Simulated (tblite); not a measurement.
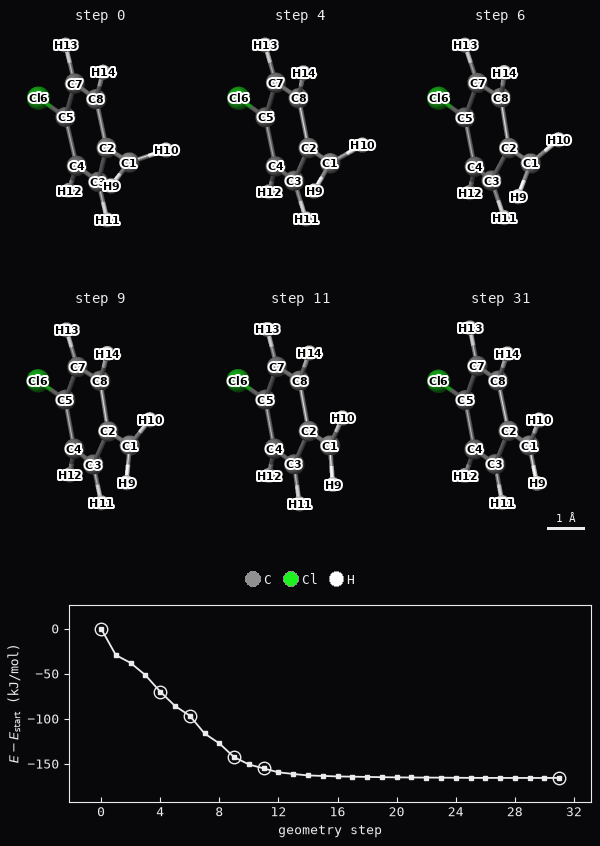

Frames of a relaxation of C7H6Cl (charge −1), marked on the history of the run. Style: ball-and-stick. Shown from a free direction.

Method: tblite, GFN2-xTB geometry optimisation, gas phase. 

Q: Describe the path.

A: H9 moves most after the best rigid fit: 0.97 Å. By element the largest moves are H 0.97 Å, C 0.11 Å, Cl 0.01 Å. Among the contacts that change: C1–C2 1.475 → 1.360 Å, C2–C3 1.369 → 1.439 Å, C2–C8 1.376 → 1.439 Å, C3–C4 1.385 → 1.366 Å. Among the angles between lasting bonds that change: C3–C2–C8 123.6° → 114.5°, C1–C2–C8 116.6° → 122.7°, C2–C8–H14 123.0° → 118.0°. Groups turn about C1–C2 by about 65°. After 31 geometry steps the energy has fallen by 165.6 kJ/mol. From step 0 to 4: H atoms move most (0.19 Å), energy −69.9 kJ/mol. From step 4 to 6: H atoms move most (0.21 Å), energy −26.7 kJ/mol. From step 6 to 9: H atoms move most (0.29 Å), energy −45.9 kJ/mol. From step 9 to 11: H atoms move most (0.23 Å), energy −12.6 kJ/mol. From step 11 to 31: H atoms move most (0.12 Å), energy −10.6 kJ/mol.

```json
{"step": "0", "E − E(0), kJ/mol": "0.00"}
{"step": "1", "E − E(0), kJ/mol": "-29.37"}
{"step": "2", "E − E(0), kJ/mol": "-38.04"}
{"step": "3", "E − E(0), kJ/mol": "-51.63"}
{"step": "4", "E − E(0), kJ/mol": "-69.86"}
{"step": "5", "E − E(0), kJ/mol": "-85.75"}
{"step": "6", "E − E(0), kJ/mol": "-96.55"}
{"step": "7", "E − E(0), kJ/mol": "-116.29"}
{"step": "8", "E − E(0), kJ/mol": "-127.31"}
{"step": "9", "E − E(0), kJ/mol": "-142.50"}
{"step": "10", "E − E(0), kJ/mol": "-150.66"}
{"step": "11", "E − E(0), kJ/mol": "-155.05"}
{"step": "12", "E − E(0), kJ/mol": "-159.40"}
{"step": "13", "E − E(0), kJ/mol": "-161.21"}
{"step": "14", "E − E(0), kJ/mol": "-162.84"}
{"step": "16", "E − E(0), kJ/mol": "-163.96"}
{"step": "17", "E − E(0), kJ/mol": "-164.22"}
{"step": "18", "E − E(0), kJ/mol": "-164.50"}
{"step": "19", "E − E(0), kJ/mol": "-164.78"}
{"step": "20", "E − E(0), kJ/mol": "-165.00"}
{"step": "21", "E − E(0), kJ/mol": "-165.13"}
{"step": "22", "E − E(0), kJ/mol": "-165.23"}
{"step": "23", "E − E(0), kJ/mol": "-165.33"}
{"step": "24", "E − E(0), kJ/mol": "-165.45"}
{"step": "25", "E − E(0), kJ/mol": "-165.54"}
{"step": "27", "E − E(0), kJ/mol": "-165.61"}
{"step": "28", "E − E(0), kJ/mol": "-165.63"}
{"step": "29", "E − E(0), kJ/mol": "-165.63"}
{"step": "30", "E − E(0), kJ/mol": "-165.63"}
{"step": "31", "E − E(0), kJ/mol": "-165.64"}
```

Cost: the GFN2-xTB geometry optimisation behind this (14 atoms in its input) took 0.34 s of wall time on one thread of Arm Neoverse N1, with a peak memory of 0.18 GiB. The host was shared with other jobs.
